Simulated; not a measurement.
# Br + FH (HBrF) radical: an exchange reaction of three atoms

A grid of calculations on Br + FH (the system Br + FH), spin multiplicity 2, to see where the energy is lowest and how it rises around there.

Method: UKS PBE-D4/def2-SVPD; program: unnamed code.

## (1) Reference: Br radical by itself

Input file input.yaml:

```yaml
crystal:
  periodic: [false, false, false]
  atoms:
    - { symbol: Br, position_ang: [0.0, 0.0, 0.0] }
magnetization:
  spin_polarized: true
  initial_magnetization: 1
basis:
  gaussian: { orbitals: def2-SVPD }
hamiltonian:
  xc: pbe
```

Launch:

```bash
dft run input.yaml --threads 1 --pin off --max-ram 2560MiB --backend cpu --events-out ev --progress --plain --runs-dir out
```

Log:

```text
Warning: RAYON_NUM_THREADS=1 ignored (pool sized by the plan → 1); use --threads N
Engine: dft, aarch64-unknown-linux-gnu
Functional definition: PBE
  parameter kappa = 0.804
  parameter beta = 0.06672455060314922
  exchange = pbe_x(kappa = kappa, mu = beta*pi^2/3)
  correlation = pbe_c(beta = beta)
343 factors; their error is unknown
mean field evaluation 1: about -70026.1099 eV, gradient 5.2e0 eV
mean field evaluation 2: about -70026.0515 eV, gradient 5.1e0 eV
mean field evaluation 4: about -70026.1776 eV, gradient 1.4e0 eV
mean field evaluation 8: about -70026.1064 eV, gradient 4.2e-3 eV
mean field evaluation 16: about -70025.9822 eV, gradient 4.3e0 eV
mean field -70026.10638099 eV, -2573.4119441017 hartree, gradient 5.9e-6 eV, S^2 0.751422; 1 other end points of the search recorded, 0 dependent functions left out
reference -70026.10641818 eV, -2573.4119454684 hartree; 18, 17 occupied and 23, 24 virtual orbitals, 343 factors
Total energy: -70026.10641818 eV, -2573.4119454684 hartree
```

It took 0.69 s on 1 thread of Arm Neoverse V2, shared host; peak memory 0.076 GiB.

## (2) Reference: HF by itself

Input file input.yaml:

```yaml
crystal:
  periodic: [false, false, false]
  atoms:
    - { symbol: F, position_ang: [0.0, 0.0, 0.0] }
    - { symbol: H, position_ang: [0.91, 0.0, 0.0] }
basis:
  gaussian: { orbitals: def2-SVPD }
hamiltonian:
  xc: pbe
  dispersion: d4
output:
  forces: true
relax:
  f_tol: 0.003
  max_steps: 120
```

Launch:

```bash
dft run input.yaml --threads 1 --pin off --max-ram 2560MiB --backend cpu --events-out ev --progress --plain --runs-dir out
```

Log:

```text
Warning: RAYON_NUM_THREADS=1 ignored (pool sized by the plan → 1); use --threads N
The last accepted step is kept in <dir> (removed where the run ends without a failure and the disk answers)
[... 6 set-up lines as earlier in the session ...]
249 factors; their error is unknown
mean field evaluation 1: about -2727.0901 eV, gradient 3.3e1 eV
mean field evaluation 2: about -2721.4784 eV, gradient 7.0e1 eV
mean field evaluation 4: about -2728.7437 eV, gradient 3.0e-1 eV
mean field evaluation 8: about -2728.7336 eV, gradient 1.0e-3 eV
mean field -2728.73358726 eV, -100.2791097296 hartree, gradient 5.1e-5 eV, S^2 0.000000; 0 other end points of the search recorded, 0 dependent functions left out
the calculation of the forces begins
reference -2728.73361406 eV, -100.2791107147 hartree; 5, 5 occupied and 26, 26 virtual orbitals, 249 factors
relax step   1: F+E_penalty+E_count = -2728.73547702 eV  Δ(F+E_penalty+E_count) = +0.000e0 eV  max|allowed force component| = 1.353e0 eV/Å  Δτ_max = 0.0000 Å  (19 SCF iters, accepted)
these checks for a lower state are left out or cut short: starts, cluster_reference, orbital_swaps, neighbouring_geometries, increment
249 factors; their error is unknown
mean field evaluation 16: about -2728.7476 eV, gradient 1.2e-5 eV
mean field -2728.74764873 eV, -100.2796264793 hartree, gradient 6.1e-6 eV, S^2 0.000000; 0 other end points of the search recorded, 0 dependent functions left out
the calculation of the forces begins
reference -2728.74767558 eV, -100.2796274660 hartree; 5, 5 occupied and 26, 26 virtual orbitals, 249 factors
relax step   2: F+E_penalty+E_count = -2728.74954564 eV  Δ(F+E_penalty+E_count) = -1.407e-2 eV  max|allowed force component| = 2.848e-1 eV/Å  Δτ_max = 0.0087 Å  (25 SCF iters, accepted)
these checks for a lower state are left out or cut short: starts, cluster_reference, orbital_swaps, neighbouring_geometries, increment
249 factors; their error is unknown
mean field -2728.74835882 eV, -100.2796525746 hartree, gradient 6.0e-6 eV, S^2 0.000000; 0 other end points of the search recorded, 0 dependent functions left out
the calculation of the forces begins
reference -2728.74838568 eV, -100.2796535617 hartree; 5, 5 occupied and 26, 26 virtual orbitals, 249 factors
relax step   3: F+E_penalty+E_count = -2728.75025767 eV  Δ(F+E_penalty+E_count) = -7.120e-4 eV  max|allowed force component| = 1.644e-2 eV/Å  Δτ_max = 0.0024 Å  (26 SCF iters, accepted)
these checks for a lower state are left out or cut short: starts, cluster_reference, orbital_swaps, neighbouring_geometries, increment
249 factors; their error is unknown
mean field evaluation 32: about -2728.7484 eV, gradient 1.3e-4 eV
mean field -2728.74836055 eV, -100.2796526382 hartree, gradient 2.0e-5 eV, S^2 0.000000; 0 other end points of the search recorded, 0 dependent functions left out
the calculation of the forces begins
reference -2728.74838742 eV, -100.2796536254 hartree; 5, 5 occupied and 26, 26 virtual orbitals, 249 factors
relax step   4: F+E_penalty+E_count = -2728.75025958 eV  Δ(F+E_penalty+E_count) = -1.909e-6 eV  max|allowed force component| = 7.650e-3 eV/Å  Δτ_max = 0.0002 Å  (16 SCF iters, accepted)
these checks for a lower state are left out or cut short: starts, cluster_reference, orbital_swaps, neighbouring_geometries, increment
249 factors; their error is unknown
mean field -2728.74836114 eV, -100.2796526598 hartree, gradient 5.5e-6 eV, S^2 0.000000; 0 other end points of the search recorded, 0 dependent functions left out
the calculation of the forces begins
reference -2728.74838800 eV, -100.2796536469 hartree; 5, 5 occupied and 26, 26 virtual orbitals, 249 factors
relax step   5: F+E_penalty+E_count = -2728.75026011 eV  Δ(F+E_penalty+E_count) = -5.294e-7 eV  max|allowed force component| = 4.743e-6 eV/Å  Δτ_max = 0.0001 Å  (15 SCF iters, accepted)
249 factors; their error is unknown
mean field -2728.74836114 eV, -100.2796526598 hartree, gradient 4.2e-5 eV, S^2 0.000000; 1 other end points of the search recorded, 0 dependent functions left out
the calculation of the forces begins
reference -2728.74838800 eV, -100.2796536469 hartree; 5, 5 occupied and 26, 26 virtual orbitals, 249 factors
Total energy: -2728.75028697 eV, -100.2797234327 hartree
Atom 0 at    -0.011237    -0.000000    -0.000000 Å, force     0.000008    -0.000000    -0.000000 eV/Å
Atom 1 at     0.921237     0.000000     0.000000 Å, force    -0.000008     0.000000    -0.000000 eV/Å
Dipole moment:     0.373221     0.000000    -0.000000 e Å
```

It took 0.88 s on 1 thread of Arm Neoverse V2, shared host; peak memory 0.077 GiB.

Step by step:

```csv
step,energy from step 1 (eV),largest force component (eV/Å)
1,0.0000,1.3530
2,-0.0141,0.2848
3,-0.0148,0.0164
4,-0.0148,0.0076
5,-0.0148,0.0000
```

The bond:

```csv
bond,before (Å),after (Å),change (Å)
F1–H2,0.910,0.932,+0.022
```

## (3) The grid

First coordinate, distance Br1–F2: 13 values from 1.440 to 3.040 Å. Second coordinate, distance F2–H3: 13 values from 0.728 to 2.328 Å.

Nothing else is relaxed (the angle Br1–F2–H3 is fixed at 180 degrees). Energies count from Br far from the relaxed FH (each part in its own basis).

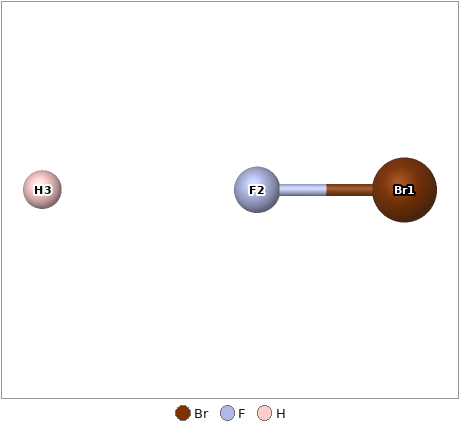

The geometry at distance Br1–F2 = 1.596 Å, distance F2–H3 = 2.328 Å.

Of the runs on the grid, 3 are shown in the steps below; the others differ only in the two coordinates.

## (4) The run at distance Br1–F2 = 1.596 Å, distance F2–H3 = 2.328 Å

Input file input.yaml:

```yaml
crystal:
  periodic: [false, false, false]
  atoms:
    - { symbol: Br, position_ang: [-1.596, 0.0, 0.0] }
    - { symbol: F, position_ang: [0.0, 0.0, 0.0] }
    - { symbol: H, position_ang: [2.328, 0.0, 0.0] }
magnetization:
  spin_polarized: true
  initial_magnetization: 1
basis:
  gaussian: { orbitals: def2-SVPD }
hamiltonian:
  xc: pbe
  dispersion: d4
output:
  forces: true
```

Launch:

```bash
dft run input.yaml --threads 1 --pin off --max-ram 2560MiB --backend cpu --events-out ev --progress --plain --runs-dir out
```

Log:

```text
Warning: RAYON_NUM_THREADS=1 ignored (pool sized by the plan → 1); use --threads N
[... 6 set-up lines as earlier in the session ...]
688 factors; their error is unknown
mean field evaluation 1: about -72749.9078 eV, gradient 2.0e1 eV
mean field evaluation 2: about -72745.2269 eV, gradient 4.3e1 eV
mean field evaluation 4: about -72750.9933 eV, gradient 1.1e0 eV
mean field evaluation 8: about -72750.9696 eV, gradient 1.4e-2 eV
mean field -72750.96963116 eV, -2673.5488215670 hartree, gradient 6.2e-6 eV, S^2 0.750079; 0 other end points of the search recorded, 0 dependent functions left out
the calculation of the forces begins
reference -72750.96967868 eV, -2673.5488233131 hartree; 23, 22 occupied and 49, 50 virtual orbitals, 688 factors
Total energy: -72750.99314912 eV, -2673.5496858360 hartree
Atom 0 at    -1.596000     0.000000     0.000000 Å, force    -8.719196     0.000000    -0.000000 eV/Å
Atom 1 at     0.000000     0.000000     0.000000 Å, force     8.614952    -0.000000     0.000000 eV/Å
Atom 2 at     2.328000     0.000000     0.000000 Å, force     0.104244     0.000000    -0.000000 eV/Å
Dipole moment:    -0.126228     0.000000     0.000000 e Å
```

It took 1.5 s on 1 thread of Arm Neoverse V2, shared host; peak memory 0.11 GiB.

That is 89 kcal/mol from the zero.

## (5) Point distance Br1–F2 = 3.040 Å, distance F2–H3 = 0.884 Å

Input file input.yaml:

```yaml
crystal:
  periodic: [false, false, false]
  atoms:
    - { symbol: Br, position_ang: [-3.04, 0.0, 0.0] }
    - { symbol: F, position_ang: [0.0, 0.0, 0.0] }
    - { symbol: H, position_ang: [0.884, 0.0, 0.0] }
magnetization:
  spin_polarized: true
  initial_magnetization: 1
basis:
  gaussian: { orbitals: def2-SVPD }
hamiltonian:
  xc: pbe
  dispersion: d4
output:
  forces: true
```

Launch:

```bash
dft run input.yaml --threads 1 --pin off --max-ram 2560MiB --backend cpu --events-out ev --progress --plain --runs-dir out
```

Log:

```text
Warning: RAYON_NUM_THREADS=1 ignored (pool sized by the plan → 1); use --threads N
[... 6 set-up lines as earlier in the session ...]
688 factors; their error is unknown
mean field evaluation 1: about -72753.1499 eV, gradient 2.4e1 eV
mean field evaluation 2: about -72728.3622 eV, gradient 7.3e1 eV
mean field evaluation 4: about -72754.7552 eV, gradient 5.1e0 eV
mean field evaluation 8: about -72754.8668 eV, gradient 1.6e-1 eV
mean field evaluation 16: about -72754.8377 eV, gradient 4.1e-5 eV
mean field evaluation 32: about -72754.7479 eV, gradient 4.0e-1 eV
mean field -72754.83768213 eV, -2673.6909698180 hartree, gradient 4.0e-6 eV, S^2 0.751448; 4 other end points of the search recorded, 0 dependent functions left out
the calculation of the forces begins
reference -72754.83772582 eV, -2673.6909714238 hartree; 23, 22 occupied and 49, 50 virtual orbitals, 688 factors
Total energy: -72754.85371019 eV, -2673.6915588384 hartree
Atom 0 at    -3.040000     0.000000     0.000000 Å, force    -0.001119     0.000000     0.000000 eV/Å
Atom 1 at     0.000000     0.000000     0.000000 Å, force    -3.230476    -0.000000     0.000000 eV/Å
Atom 2 at     0.884000     0.000000     0.000000 Å, force     3.231595     0.000000    -0.000000 eV/Å
Dipole moment:     0.425938    -0.000000     0.000000 e Å
```

Run time: 5 s. Hardware: 1 thread of Arm Neoverse V2, shared host; peak memory 0.13 GiB.

That is 0.07 kcal/mol from the zero.

## (6) The run at distance Br1–F2 = 1.503 Å, distance F2–H3 = 0.728 Å

Input file input.yaml:

```yaml
crystal:
  periodic: [false, false, false]
  atoms:
    - { symbol: Br, position_ang: [-1.503, 0.0, 0.0] }
    - { symbol: F, position_ang: [0.0, 0.0, 0.0] }
    - { symbol: H, position_ang: [0.728, 0.0, 0.0] }
magnetization:
  spin_polarized: true
  initial_magnetization: 1
basis:
  gaussian: { orbitals: def2-SVPD }
hamiltonian:
  xc: pbe
  dispersion: d4
output:
  forces: true
```

Launch:

```bash
dft run input.yaml --threads 1 --pin off --max-ram 2560MiB --backend cpu --events-out ev --progress --plain --runs-dir out
```

Log:

```text
Warning: RAYON_NUM_THREADS=1 ignored (pool sized by the plan → 1); use --threads N
[... 6 set-up lines as earlier in the session ...]
688 factors; their error is unknown
mean field evaluation 1: about -72742.9844 eV, gradient 2.2e1 eV
mean field evaluation 2: about -72741.4403 eV, gradient 3.0e1 eV
mean field evaluation 4: about -72744.4804 eV, gradient 8.0e-1 eV
mean field evaluation 8: about -72744.4548 eV, gradient 4.4e-2 eV
mean field -72744.45479891 eV, -2673.3094058974 hartree, gradient 2.1e-5 eV, S^2 0.750739; 0 other end points of the search recorded, 0 dependent functions left out
the calculation of the forces begins
reference -72744.45483605 eV, -2673.3094072622 hartree; 23, 22 occupied and 49, 50 virtual orbitals, 688 factors
Total energy: -72744.47845251 eV, -2673.3102751514 hartree
Atom 0 at    -1.503000     0.000000     0.000000 Å, force   -28.359143     0.000000    -0.000000 eV/Å
Atom 1 at     0.000000     0.000000     0.000000 Å, force    -0.936896    -0.000000     0.000000 eV/Å
Atom 2 at     0.728000     0.000000     0.000000 Å, force    29.296039     0.000000    -0.000000 eV/Å
Dipole moment:     0.705205     0.000000    -0.000000 e Å
```

Run time: 1.4 s. Hardware: 1 thread of Arm Neoverse V2, shared host; peak memory 0.11 GiB.

Energy on the map's scale: 239 kcal/mol.

## (7) All points together

155 points were computed, and 14 have no value (skipped by design, atoms too close, or no result). Energies in kcal/mol, from Br far from the relaxed FH (each part in its own basis):

```tsv
distance F2–H3 (Å) ↓, distance Br1–F2 (Å) →	1.440	1.503	1.596	1.704	1.824	1.953	2.090	2.234	2.384	2.541	2.702	2.869	3.040
2.328	144	115	89	75	71	74	81	90	99	106	111	115	118
2.157	145	–	90	–	70	73	80	–	96	–	108	111	114
1.990	146	117	91	75	70	72	77	85	92	98	103	106	108
1.829	149	120	92	–	70	–	75	80	86	91	95	98	99
1.672	153	123	95	77	69	68	70	74	78	81	83	85	86
1.522	158	128	98	–	68	64	63	64	65	66	67	–	68
1.378	166	134	102	79	65	57	53	50	49	49	49	49	49
1.241	176	142	106	79	60	48	40	35	32	30	30	29	29
1.112	188	151	111	79	55	38	27	20	16	13	12	12	12
0.992	202	–	117	–	51	31	18	–	5	–	1	–	0
0.884	221	178	129	88	56	34	19	10	5	2	1	0	0
0.791	250	206	154	110	76	53	37	–	22	19	18	17	17
0.728	285	239	186	141	106	82	66	56	50	47	46	45	45
```

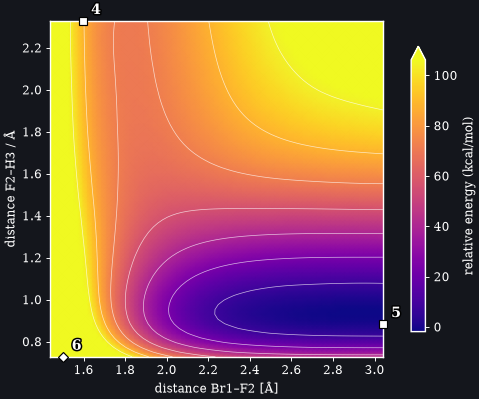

The map; numbers mark the steps of this session that print a point's run. The picture shows a smooth colour map, one colour for all values above the top of the scale.

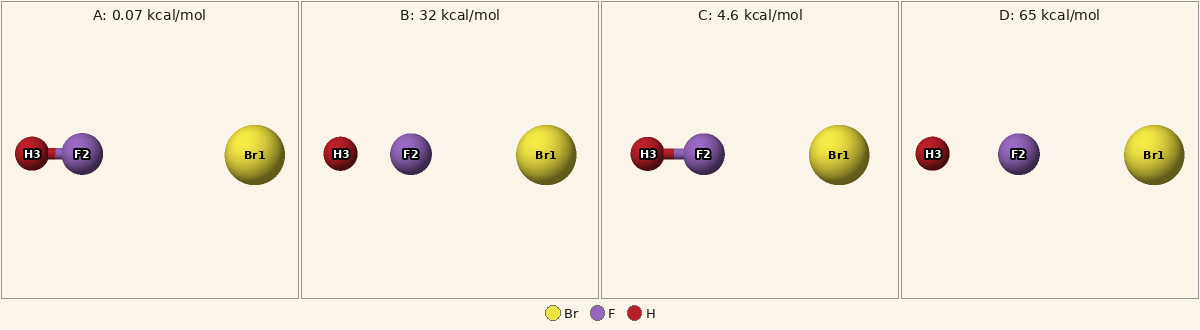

Structures on the grid, at one scale: A at distance Br1–F2 = 3.040 Å, distance F2–H3 = 0.884 Å; B at distance Br1–F2 = 2.384 Å, distance F2–H3 = 1.241 Å; C at distance Br1–F2 = 2.384 Å, distance F2–H3 = 0.992 Å; D at distance Br1–F2 = 2.384 Å, distance F2–H3 = 1.522 Å.

The largest force on an atom (eV/Å) at each point:

| distance F2–H3 (Å) ↓, distance Br1–F2 (Å) → | 1.440 | 1.503 | 1.596 | 1.704 | 1.824 | 1.953 | 2.090 | 2.234 | 2.384 | 2.541 | 2.702 | 2.869 | 3.040 |
| --- | --- | --- | --- | --- | --- | --- | --- | --- | --- | --- | --- | --- | --- |
| 2.328 | 23.6 | 16.2 | 8.7 | 3.4 | 0.0 | 1.8 | 2.6 | 2.8 | 2.3 | 1.8 | 0.9 | 0.8 | 0.8 |
| 2.157 | 23.7 | – | 8.8 | – | 0.2 | 1.6 | 2.4 | – | 2.2 | – | 1.0 | 1.1 | 1.2 |
| 1.990 | 23.8 | 16.4 | 9.0 | 3.7 | 0.5 | 1.3 | 2.1 | 2.3 | 1.9 | 1.5 | 1.8 | 1.7 | 1.9 |
| 1.829 | 24.0 | 16.7 | 9.3 | – | 1.0 | – | 1.7 | 1.8 | 2.0 | 2.4 | 2.7 | 2.9 | 3.1 |
| 1.672 | 24.3 | 17.0 | 9.8 | 4.7 | 1.7 | 0.9 | 1.6 | 2.3 | 3.0 | 3.5 | 4.0 | 4.3 | 4.5 |
| 1.522 | 24.9 | 17.7 | 10.6 | – | 3.0 | 2.2 | 2.5 | 3.4 | 4.2 | 4.8 | 5.2 | – | 5.5 |
| 1.378 | 25.7 | 18.7 | 11.8 | 6.9 | 4.9 | 4.3 | 4.6 | 5.1 | 5.5 | 5.8 | 5.9 | 6.0 | 6.1 |
| 1.241 | 27.1 | 20.3 | 13.5 | 8.7 | 7.1 | 6.5 | 6.4 | 6.3 | 6.3 | 6.2 | 6.2 | 6.1 | 6.2 |
| 1.112 | 29.0 | 22.3 | 15.6 | 10.7 | 8.9 | 7.8 | 6.9 | 6.3 | 5.8 | 5.6 | 5.4 | 5.4 | 5.3 |
| 0.992 | 31.0 | – | 17.7 | – | 8.6 | 6.6 | 5.1 | – | 3.4 | – | 2.8 | – | 2.6 |
| 0.884 | 32.8 | 26.4 | 19.6 | 13.9 | 9.4 | 5.9 | 3.8 | 3.5 | 3.4 | 3.3 | 3.3 | 3.2 | 3.2 |
| 0.791 | 34.0 | 27.7 | 20.8 | 15.7 | 14.9 | 14.5 | 14.1 | – | 13.8 | 13.7 | 13.7 | 13.7 | 13.7 |
| 0.728 | 34.6 | 29.3 | 28.4 | 27.6 | 27.0 | 26.6 | 26.3 | 26.2 | 26.0 | 26.0 | 26.0 | 25.9 | 25.9 |

## (8) Summary of results

| quantity | value |
| --- | --- |
| lowest point | distance Br1–F2 = 3.040 Å, distance F2–H3 = 0.884 Å, 0.07 kcal/mol |
| highest computed point (blank points may lie higher) | distance Br1–F2 = 1.440 Å, distance F2–H3 = 0.728 Å, 285 kcal/mol above the lowest |
| largest force on an atom (eV/Å) | 0.0 at distance Br1–F2 = 1.824 Å, distance F2–H3 = 2.328 Å to 34.6 at distance Br1–F2 = 1.440 Å, distance F2–H3 = 0.728 Å; 3.2 at the lowest point |
| time for the whole task | 14 min on 1 thread, shared host |

In words: The lowest computed point is at distance Br1–F2 = 3.040 Å, distance F2–H3 = 0.884 Å, 0.07 kcal/mol from Br far from the relaxed FH (each part in its own basis). The smooth surface has its minimum beside a grid point that was not computed. The highest computed point, distance Br1–F2 = 1.440 Å, distance F2–H3 = 0.728 Å, lies 285 kcal/mol above the lowest.
